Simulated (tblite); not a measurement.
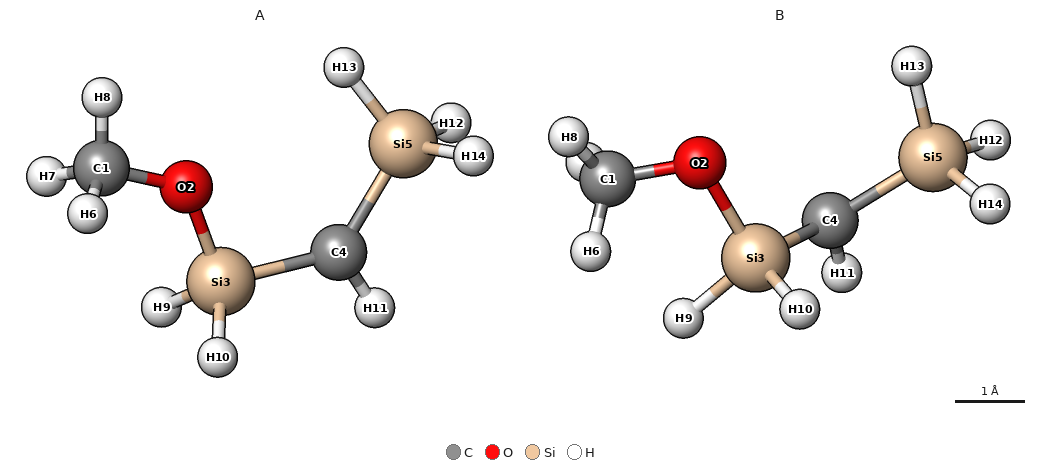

Two geometries of C$_{2}$H$_{9}$OSi$_{2}$ (multiplicity 2), drawn at one scale. One is the start of a relaxation, the other its converged end. Style: ball-and-stick. Shown at a tilt.

These are results of GFN2-xTB geometry optimisation, gas phase in tblite 0.8.0, not measurements. 

### Which geometry has the lower energy?

Structure A is the relaxed one. After 185 geometry steps the energy has fallen by 77.6 kJ/mol. The largest move after the best rigid fit is that of H10, 1.28 Å. Largest moves by element: H 1.28 Å, C 0.72 Å, Si 0.62 Å, O 0.57 Å. Some distances before and after: O2–Si3 1.740 → 1.625 Å, C4–H11 1.111 → 1.082 Å, Si5–H14 1.449 → 1.473 Å, C4–Si5 1.837 → 1.860 Å. Bond angles that change, for instance: C1–O2–Si3 107.5° → 128.1°, Si3–C4–Si5 115.2° → 129.5°, O2–Si3–C4 108.6° → 102.4°. Among other motions, groups turn about O2–Si3 by about 55°, C1–O2 by about 20°.

The GFN2-xTB geometry optimisation behind this (14 atoms in its input) took 0.82 s of wall time on one thread of Arm Neoverse V2, with a peak memory of 0.17 GiB. The host was shared, so the time is rough.
